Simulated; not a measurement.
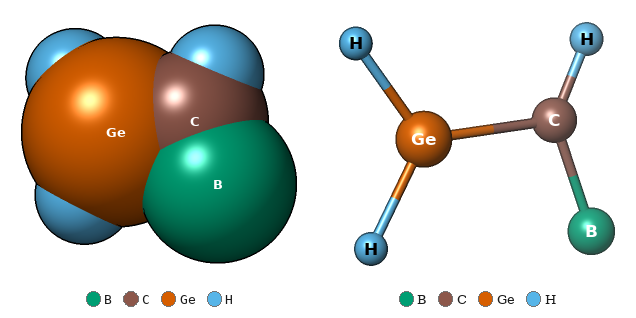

The same structure drawn twice, from different directions.

The computed structure is the end point of a PBE0-D4/def2-TZVP optimisation. No frequency run is at hand to confirm it as a minimum.

**Count the atoms of each element.**

CH3BGe, 6 atoms: 1 carbon, 3 hydrogen, 1 boron and 1 germanium.

**How many bonds of each kind are drawn?**

2 Ge–H, 1 C–B, 1 C–Ge, 1 C–H. Sticks follow a distance rule.

**How many sets of symmetry-equivalent atoms are there?**

6: 1 B, 1 C, 1 Ge, 1 H, 1 H, 1 H.

More results for the same structure follow; atom numbers are the same in all pictures, views and colours differ.

Electronic properties

No frequency run is at hand to confirm it as a minimum. Level of theory: RKS PBE0-D4/def2-TZVPP.

Predict the main results.

- HOMO energy (Kohn–Sham orbital): −5.59 eV
- LUMO energy (Kohn–Sham orbital): −2.71 eV
- HOMO–LUMO gap: 2.88 eV

Charges

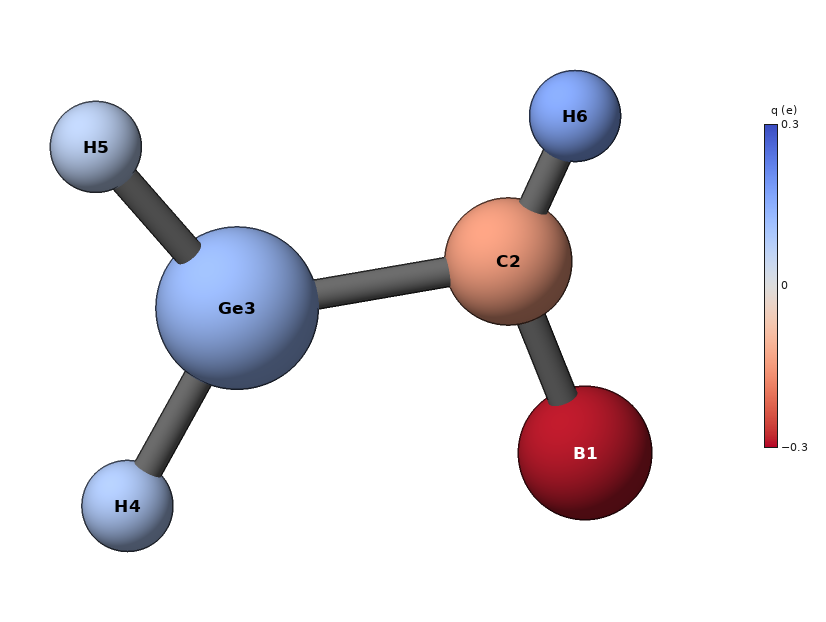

Atoms are coloured by their Mulliken charges. No frequency run is at hand to confirm it as a minimum. Method: RKS PBE0-D4/def2-TZVP.

**Which atom carries the highest charge (most positive or least negative)?**

H6 (0.16 e).

**And the lowest?**

B1 (−0.29 e).

List the Mulliken charges.

```csv
atom,value (e)
B1,−0.29
C2,−0.14
Ge3,0.12
H4,0.09
H5,0.06
H6,0.16
```

Dipole moment

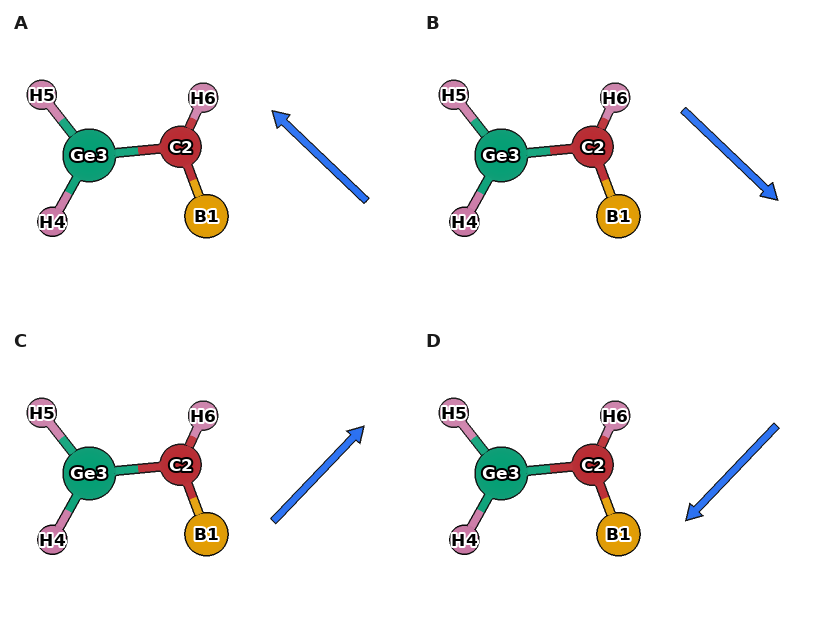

The same molecule four times, each with an arrow. No frequency run is at hand to confirm it as a minimum. Level of theory: RKS PBE0-D4/def2-TZVP.

**Which arrow points along the dipole moment, from the negative to the positive end?**

A. The dipole moment is 4.98 D; it points from the side of B1 to the side of H5 (the outermost atoms at the two ends).

Mulliken values depend strongly on the basis set and can even reverse the polarity of a bond.

Wall-clock times with 6 atoms in the input: PBE0-D4/def2-TZVPP, 1.9 s; PBE0-D4/def2-TZVP, 19 s. They ran on 2 threads of Arm Neoverse V1. Launch command: `dft run in.yaml --threads 2 --pin off --events-out ev --progress --plain --max-ram 4352MiB`. Each time covers all that its run computed. The hosts were shared with other jobs. The program was a development build.
